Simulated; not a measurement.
**Geometry relaxation of SiN₂H₅**

The run: geometry relaxation of SiN₂H₅, multiplicity 2. Method and program: r2SCAN/def2-SVP, UKS.

Figures and captions count atoms from 1; the log counts them from 0 in places.

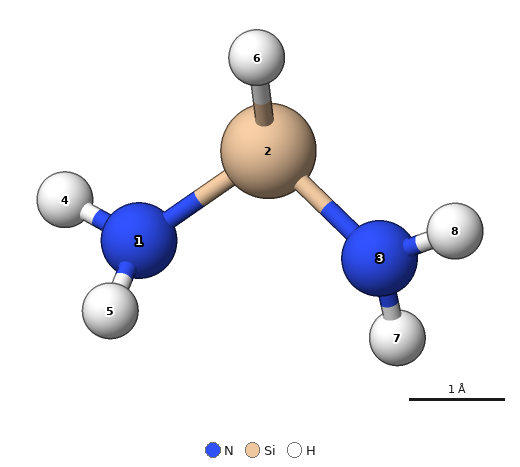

*The input geometry (ball-and-stick view, seen at a tilt; atoms are numbered from 1 in the order of the input).*

**Input**
```yaml
basis:
  gaussian:
    orbitals: def2-SVP
crystal:
  periodic: [false, false, false]
  atoms:
    - symbol: N
      position_ang: [-0.775500, 1.215500, -0.137800]
    - symbol: Si
      position_ang: [0.492300, 0.085700, 0.087100]
    - symbol: N
      position_ang: [-0.248600, -1.249800, 0.847400]
    - symbol: H
      position_ang: [-0.620700, 2.036300, -0.700200]
    - symbol: H
      position_ang: [-1.413200, 1.405300, 0.618200]
    - symbol: H
      position_ang: [1.642700, 0.459500, 0.944000]
    - symbol: H
      position_ang: [-1.123500, -1.625000, 0.519700]
    - symbol: H
      position_ang: [0.302300, -1.942900, 1.325300]
magnetization:
  spin_polarized: true
  initial_magnetization: 1
hamiltonian:
  xc: {name: r2SCAN}
relax: {}
```

Command:
```bash
dft run in.yaml --threads 1 --pin off --max-ram 3480MiB --events-out events.jsonl --progress --plain --runs-dir runs
```

**Log**
```
The last accepted step is kept in runs//last_step.txt (removed where the run ends without a failure and the disk answers)
Functional definition: r2SCAN
  name "r2SCAN"
  parameter k0 = 0.174
  parameter k1 = 0.065
  parameter a1 = 4.9479
  exchange = r2scan_x(k0 = k0, k1 = k1, a1 = a1)
  correlation = r2scan_c
830 factors; their error is unknown
mean field evaluation 1: about -10920.4127 eV, gradient 5.4e1 eV
mean field evaluation 2: about -10891.0917 eV, gradient 8.9e1 eV
mean field evaluation 4: about -10931.6663 eV, gradient 6.1e0 eV
mean field evaluation 8: about -10931.8352 eV, gradient 2.9e-1 eV
mean field evaluation 16: about -10931.7804 eV, gradient 1.6e-4 eV
mean field -10931.78036618 eV, -401.7355186301 hartree, gradient 3.9e-5 eV, S^2 0.752447; 0 other end points of the search recorded, 0 dependent functions left out
the calculation of the forces begins
reference -10931.78037674 eV, -401.7355190184 hartree; 17, 16 occupied and 54, 55 virtual orbitals, 830 factors
relax step   1: F+E_penalty+E_count = -10931.78036618 eV  Δ(F+E_penalty+E_count) = +0.000e0 eV  max|allowed force component| = 8.546e-1 eV/Å  Δτ_max = 0.0000 Å  (30 SCF iters, accepted)
these checks for a lower state are left out or cut short: starts, cluster_reference, orbital_swaps, neighbouring_geometries, increment
830 factors; their error is unknown
mean field -10931.82174990 eV, -401.7370394539 hartree, gradient 2.5e-5 eV, S^2 0.752608; 0 other end points of the search recorded, 0 dependent functions left out
the calculation of the forces begins
reference -10931.82176045 eV, -401.7370398417 hartree; 17, 16 occupied and 54, 55 virtual orbitals, 830 factors
relax step   2: F+E_penalty+E_count = -10931.82174990 eV  Δ(F+E_penalty+E_count) = -4.138e-2 eV  max|allowed force component| = 2.647e-1 eV/Å  Δτ_max = 0.0583 Å  (31 SCF iters, accepted)
these checks for a lower state are left out or cut short: starts, cluster_reference, orbital_swaps, neighbouring_geometries, increment
830 factors; their error is unknown
mean field evaluation 32: about -10931.8306 eV, gradient 1.3e-5 eV
mean field -10931.83056928 eV, -401.7373635602 hartree, gradient 1.3e-5 eV, S^2 0.752642; 0 other end points of the search recorded, 0 dependent functions left out
the calculation of the forces begins
reference -10931.83057985 eV, -401.7373639486 hartree; 17, 16 occupied and 54, 55 virtual orbitals, 830 factors
relax step   3: F+E_penalty+E_count = -10931.83056928 eV  Δ(F+E_penalty+E_count) = -8.819e-3 eV  max|allowed force component| = 1.245e-1 eV/Å  Δτ_max = 0.0641 Å  (33 SCF iters, accepted)
these checks for a lower state are left out or cut short: starts, cluster_reference, orbital_swaps, neighbouring_geometries, increment
830 factors; their error is unknown
mean field -10931.83183707 eV, -401.7374101507 hartree, gradient 1.2e-5 eV, S^2 0.752651; 0 other end points of the search recorded, 0 dependent functions left out
the calculation of the forces begins
reference -10931.83184763 eV, -401.7374105387 hartree; 17, 16 occupied and 54, 55 virtual orbitals, 830 factors
relax step   4: F+E_penalty+E_count = -10931.83183707 eV  Δ(F+E_penalty+E_count) = -1.268e-3 eV  max|allowed force component| = 5.656e-2 eV/Å  Δτ_max = 0.0083 Å  (34 SCF iters, accepted)
these checks for a lower state are left out or cut short: starts, cluster_reference, orbital_swaps, neighbouring_geometries, increment
830 factors; their error is unknown
mean field -10931.83227983 eV, -401.7374264216 hartree, gradient 1.4e-5 eV, S^2 0.752628; 0 other end points of the search recorded, 0 dependent functions left out
the calculation of the forces begins
reference -10931.83229040 eV, -401.7374268100 hartree; 17, 16 occupied and 54, 55 virtual orbitals, 830 factors
relax step   5: F+E_penalty+E_count = -10931.83227983 eV  Δ(F+E_penalty+E_count) = -4.428e-4 eV  max|allowed force component| = 1.077e-1 eV/Å  Δτ_max = 0.0280 Å  (32 SCF iters, accepted)
these checks for a lower state are left out or cut short: starts, cluster_reference, orbital_swaps, neighbouring_geometries, increment
830 factors; their error is unknown
mean field -10931.83265056 eV, -401.7374400456 hartree, gradient 1.2e-5 eV, S^2 0.752628; 0 other end points of the search recorded, 0 dependent functions left out
the calculation of the forces begins
reference -10931.83266112 eV, -401.7374404338 hartree; 17, 16 occupied and 54, 55 virtual orbitals, 830 factors
relax step   6: F+E_penalty+E_count = -10931.83265056 eV  Δ(F+E_penalty+E_count) = -3.707e-4 eV  max|allowed force component| = 2.518e-2 eV/Å  Δτ_max = 0.0107 Å  (33 SCF iters, accepted)
these checks for a lower state are left out or cut short: starts, cluster_reference, orbital_swaps, neighbouring_geometries, increment
830 factors; their error is unknown
mean field -10931.83273625 eV, -401.7374431947 hartree, gradient 1.3e-5 eV, S^2 0.752628; 0 other end points of the search recorded, 0 dependent functions left out
the calculation of the forces begins
reference -10931.83274681 eV, -401.7374435829 hartree; 17, 16 occupied and 54, 55 virtual orbitals, 830 factors
relax step   7: F+E_penalty+E_count = -10931.83273625 eV  Δ(F+E_penalty+E_count) = -8.569e-5 eV  max|allowed force component| = 3.829e-3 eV/Å  Δτ_max = 0.0054 Å  (34 SCF iters, accepted)
830 factors; their error is unknown
mean field evaluation 64: about -10888.0060 eV, gradient 9.1e1 eV
```

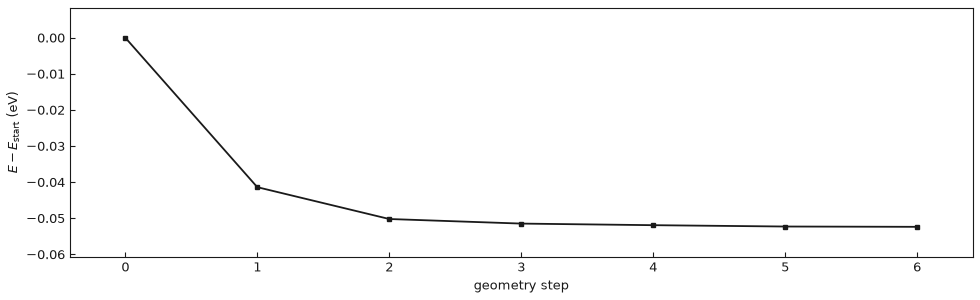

*Progress of the relaxation, step by step (the first geometry is step 0 here and step 1 in the log).*

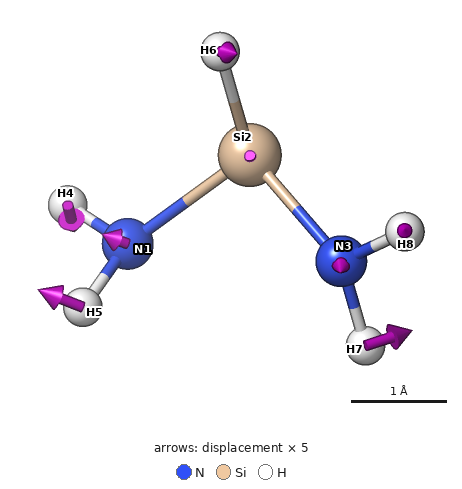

*The starting structure with the displacements as pink arrows, magnified 5 times (ball-and-stick view, seen at a tilt). The two geometries are laid on each other by the best rigid fit.*

The largest move after the best rigid fit is that of H7, 0.11 Å. By element the largest moves are H 0.11 Å, N 0.06 Å, Si 0.02 Å. Distances before and after: Si2–H6 1.482 → 1.514 Å, Si2–N3 1.706 → 1.738 Å, N1–Si2 1.713 → 1.729 Å, N1–H5 1.007 → 1.017 Å. Among the angles that change: N3–Si2–H6 106.1° → 103.1°, Si2–N3–H7 121.6° → 119.4°. After 6 geometry steps the energy has fallen by 0.052 eV. The largest force component goes from 0.85 to 0.0038 eV/Å. (Atoms are counted from 1 in the order of the input.)

```
mean field -10931.83273625 eV, -401.7374431947 hartree, gradient 1.4e-5 eV, S^2 0.752628; 1 other end points of the search recorded, 0 dependent functions left out
the calculation of the forces begins
reference -10931.83274681 eV, -401.7374435829 hartree; 17, 16 occupied and 54, 55 virtual orbitals, 830 factors
Total energy: -10931.83274681 eV, -401.7374435829 hartree
Atom 0 at    -0.762789     1.269878    -0.107098 Å, force     0.000468     0.001693    -0.000183 eV/Å
Atom 1 at     0.482632     0.083848     0.072040 Å, force    -0.001475     0.000924    -0.000113 eV/Å
Atom 2 at    -0.269548    -1.259029     0.878159 Å, force    -0.002106    -0.001864     0.002371 eV/Å
Atom 3 at    -0.687778     2.025043    -0.778694 Å, force    -0.001088     0.000777     0.001897 eV/Å
Atom 4 at    -1.391751     1.501288     0.658440 Å, force     0.001510    -0.000946    -0.003309 eV/Å
Atom 5 at     1.652331     0.414909     0.975153 Å, force     0.003750     0.001795     0.000465 eV/Å
Atom 6 at    -1.078645    -1.705637     0.454847 Å, force    -0.003829    -0.002318    -0.001675 eV/Å
Atom 7 at     0.311349    -1.945700     1.350853 Å, force     0.002770    -0.000062     0.000547 eV/Å
Dipole moment:    -0.214947    -0.057525     0.028785 e Å
```

**Trajectory as extended XYZ (Å, eV, eV/Å), 7 frames, from step=1 to step=7**
```
8
Properties=species:S:1:pos:R:3:forces:R:3 step=1 energy=-10931.78037
N    -0.7755    1.2155   -0.1378   -0.0652   0.0867  -0.1625
Si    0.4923    0.0857    0.0871    0.2845   0.0341  -0.8546
N    -0.2486   -1.2498    0.8474   -0.1132  -0.1505   0.4399
H    -0.6207    2.0363   -0.7002   -0.0178   0.2746  -0.2394
H    -1.4132    1.4053    0.6182   -0.3508   0.1352   0.3850
H     1.6427    0.4595    0.9440    0.3785   0.0896   0.4226
H    -1.1235   -1.6250    0.5197   -0.2898  -0.1638  -0.1916
H     0.3023   -1.9429    1.3253    0.1739  -0.3058   0.2006
8
Properties=species:S:1:pos:R:3:forces:R:3 step=2 energy=-10931.82175
N    -0.7770    1.2352   -0.1298   -0.0771   0.1681  -0.0722
Si    0.4880    0.0798    0.0630    0.1936   0.1431  -0.2647
N    -0.2516   -1.2563    0.8521   -0.1771  -0.2280   0.2303
H    -0.6470    2.0382   -0.7356   -0.0540   0.0012  -0.0142
H    -1.3939    1.4509    0.6490   -0.0454   0.0361   0.0383
H     1.6374    0.4428    0.9656    0.1367   0.0035   0.1000
H    -1.1059   -1.6659    0.4896   -0.0183  -0.0453  -0.0549
H     0.3059   -1.9402    1.3497    0.0416  -0.0788   0.0374
8
Properties=species:S:1:pos:R:3:forces:R:3 step=3 energy=-10931.83057
N    -0.7813    1.2574   -0.1194    0.0352   0.0871   0.0051
Si    0.4820    0.0851    0.0692    0.0135   0.0334  -0.0117
N    -0.2613   -1.2670    0.8630   -0.1245  -0.0714   0.0070
H    -0.6801    2.0292   -0.7745   -0.0326  -0.1080   0.1050
H    -1.3757    1.5083    0.6709    0.0429  -0.0082  -0.0919
H     1.6507    0.4278    0.9764   -0.0595  -0.0167  -0.0247
H    -1.0825   -1.7103    0.4531    0.1152   0.0646   0.0400
H     0.3039   -1.9458    1.3651    0.0098   0.0193  -0.0286
8
Properties=species:S:1:pos:R:3:forces:R:3 step=4 energy=-10931.83184
N    -0.7781    1.2591   -0.1189    0.0378   0.0105   0.0094
Si    0.4814    0.0838    0.0664   -0.0090   0.0194   0.0217
N    -0.2625   -1.2645    0.8682   -0.0566  -0.0207   0.0076
H    -0.6795    2.0287   -0.7729   -0.0188  -0.0290   0.0266
H    -1.3766    1.5072    0.6671    0.0102  -0.0029  -0.0352
H     1.6433    0.4247    0.9782   -0.0045  -0.0007  -0.0174
H    -1.0806   -1.7073    0.4574    0.0233   0.0120   0.0012
H     0.3084   -1.9470    1.3582    0.0175   0.0115  -0.0140
8
Properties=species:S:1:pos:R:3:forces:R:3 step=5 energy=-10931.83228
N    -0.7606    1.2747   -0.1037    0.0584  -0.1077  -0.0131
Si    0.4820    0.0845    0.0694    0.0095   0.0074   0.0144
N    -0.2670   -1.2619    0.8720   -0.0374  -0.0148   0.0033
H    -0.6899    2.0231   -0.7811   -0.0152   0.0590  -0.0234
H    -1.3880    1.5010    0.6624   -0.0472   0.0374   0.0314
H     1.6507    0.4176    0.9734    0.0037  -0.0103  -0.0046
H    -1.0774   -1.7097    0.4513    0.0171   0.0125   0.0067
H     0.3061   -1.9446    1.3600    0.0111   0.0165  -0.0148
8
Properties=species:S:1:pos:R:3:forces:R:3 step=6 energy=-10931.83265
N    -0.7663    1.2678   -0.1096    0.0185  -0.0252   0.0076
Si    0.4821    0.0843    0.0718   -0.0018   0.0003  -0.0095
N    -0.2676   -1.2609    0.8753   -0.0029   0.0022   0.0152
H    -0.6862    2.0247   -0.7783   -0.0057   0.0141  -0.0053
H    -1.3874    1.5034    0.6609   -0.0100   0.0084   0.0008
H     1.6500    0.4181    0.9758    0.0061   0.0016   0.0040
H    -1.0790   -1.7058    0.4555   -0.0134  -0.0058  -0.0106
H     0.3102   -1.9472    1.3522    0.0093   0.0044  -0.0022
8
Properties=species:S:1:pos:R:3:forces:R:3 step=7 energy=-10931.83274
N    -0.7628    1.2699   -0.1071    0.0005   0.0017  -0.0002
Si    0.4826    0.0838    0.0720   -0.0015   0.0009  -0.0001
N    -0.2695   -1.2590    0.8782   -0.0021  -0.0019   0.0024
H    -0.6878    2.0250   -0.7787   -0.0011   0.0008   0.0019
H    -1.3918    1.5013    0.6584    0.0015  -0.0009  -0.0033
H     1.6523    0.4149    0.9752    0.0037   0.0018   0.0005
H    -1.0786   -1.7056    0.4548   -0.0038  -0.0023  -0.0017
H     0.3113   -1.9457    1.3509    0.0028  -0.0001   0.0005
```

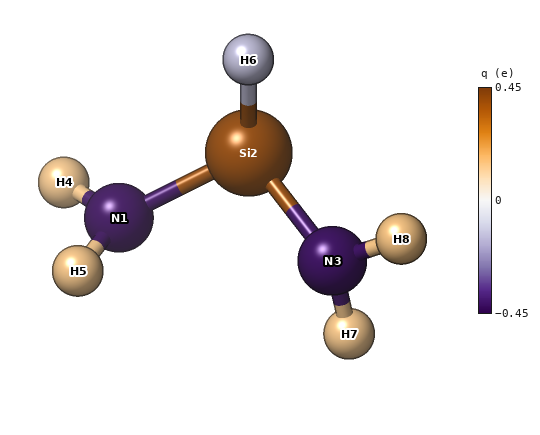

*Mulliken charges, as the colour of each atom (ball-and-stick view, seen at a tilt; atoms are numbered from 1 in the order of the input).*

By element: N −0.42 to −0.41, Si +0.41 and H −0.13 to +0.14 e.

**Key numbers**

| quantity | value |
| --- | --- |
| outcome | converged |
| total energy | −401.737444 hartree |
| basis functions | 71 |
| largest force | 0.005 eV/Å |
| ⟨S²⟩ | 0.753 |
| SCF solution under orbital rotations | stable |
| dipole moment | 1.08 D |
| hardware | 1 thread of Arm Neoverse V2, 112 GiB of memory available, shared host |
| wall time | 52 s |
| peak memory | 0.17 GiB |
